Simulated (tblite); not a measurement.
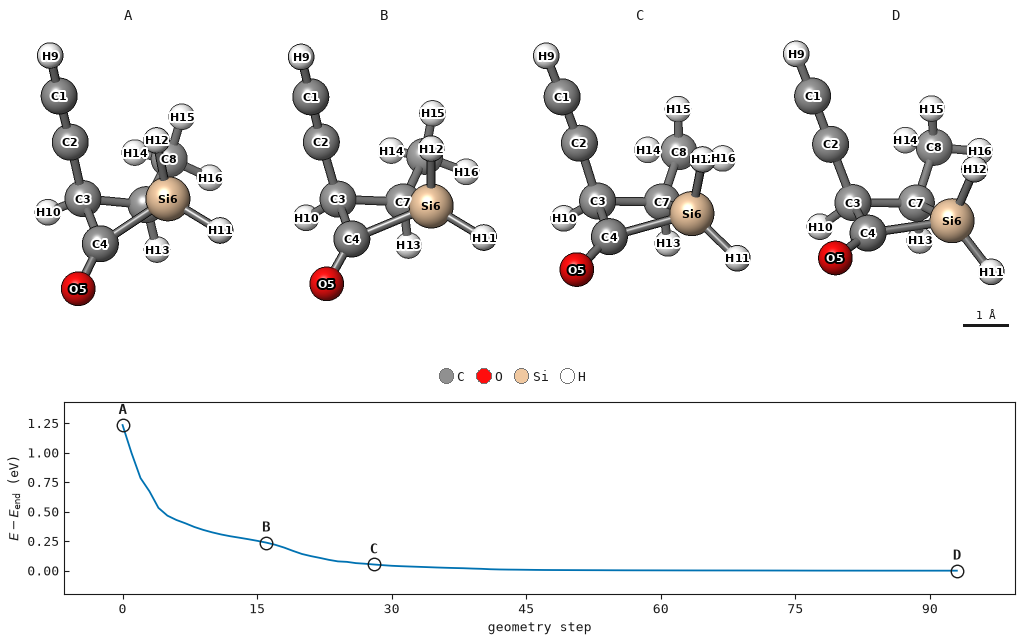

Frames of a relaxation of C$_{6}$H$_{8}$OSi, marked on the history of the run. A ball-and-stick model, seen from a free direction.

Level of theory: GFN2-xTB geometry optimisation, gas phase in tblite. 

Describe the path.

The atom that moves furthest after the best rigid fit is H12 (1.30 Å). By element the largest moves are H 1.30 Å, O 1.02 Å, C 0.65 Å, Si 0.62 Å. Some distances before and after: C2–Si6 2.623 → 3.341 Å, C4–Si6 1.850 → 1.933 Å, C3–C7 1.513 → 1.557 Å, C8–H16 1.130 → 1.088 Å. Among the angles between lasting bonds that change: C4–C3–C7 85.2° → 97.5°, C4–Si6–C7 67.2° → 74.1°, C3–C4–O5 135.3° → 128.5°. Among other motions, torsion angles change about C3–C7 by about 30°, C3–C4 by about 30°, Si6–C7 by about 25°. After 93 geometry steps the energy has fallen by 1.234 eV. From step 0 to 16: H12 moves most (0.48 Å), energy −0.996 eV. From step 16 to 28: O5 moves most (0.53 Å), energy −0.186 eV. From step 28 to 93: H atoms move most (0.42 Å), energy −0.052 eV.

Timing: the GFN2-xTB geometry optimisation behind this (16 atoms in its input) needed 0.69 s on one thread of Arm Neoverse V1, with a peak memory of 0.18 GiB. The host was shared, so the time is rough.
